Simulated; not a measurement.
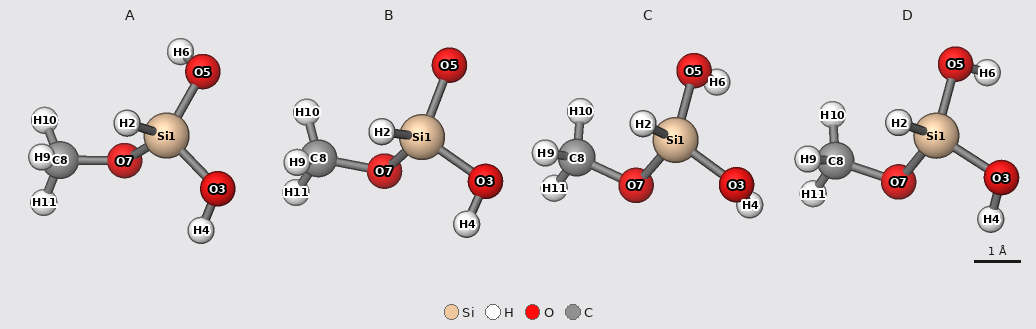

4 geometries from one relaxation of CH₆O₃Si, in shuffled order. A ball-and-stick model, seen at a tilt.

The run prepares the start of a later molecular dynamics calculation, from a guessed geometry.

These are results of RKS BLYP/STO-3G, not measurements. (no spin polarisation; force threshold 0.02 eV/Å; at most 40 steps)

Put them in the order of the run, from the start to the converged end.

A, B, D, C. They are steps 0, 8, 15, 31, at +14.8 kcal/mol, +3.13 kcal/mol, +0.59 kcal/mol relative to the last. H4 moves most after the best rigid fit: 1.00 Å. Largest moves by element: H 1.00 Å, O 0.65 Å, Si 0.28 Å, C 0.07 Å. Near-neighbour distances that change, for instance: Si1–O7 1.679 → 1.748 Å, O7–C8 1.420 → 1.483 Å, Si1–O3 1.680 → 1.725 Å, O3–H4 1.010 → 1.040 Å. Bond angles that change, for instance: Si1–O7–C8 125.0° → 110.7°, H2–Si1–O7 109.5° → 116.2°, Si1–O3–H4 109.5° → 103.4°. Among other motions, groups turn about Si1–O5 by about 80°, Si1–O3 by about 70°, Si1–O7 by about 45°. After 25 accepted moves (31 points after the start) the energy has fallen by 14.8 kcal/mol. Largest force component: 2.3 eV/Å at the start, 0.013 eV/Å at the end. The line search rejected the trial steps at points 6, 12, 16, 19, 21, 27 of the run, counted from 0. The run took 76 s on 1 thread of Arm Neoverse V1, with other jobs on the host, peak memory 0.12 GiB.

Limits of the set-up: STO-3G is a minimal basis, so the numbers are rough.
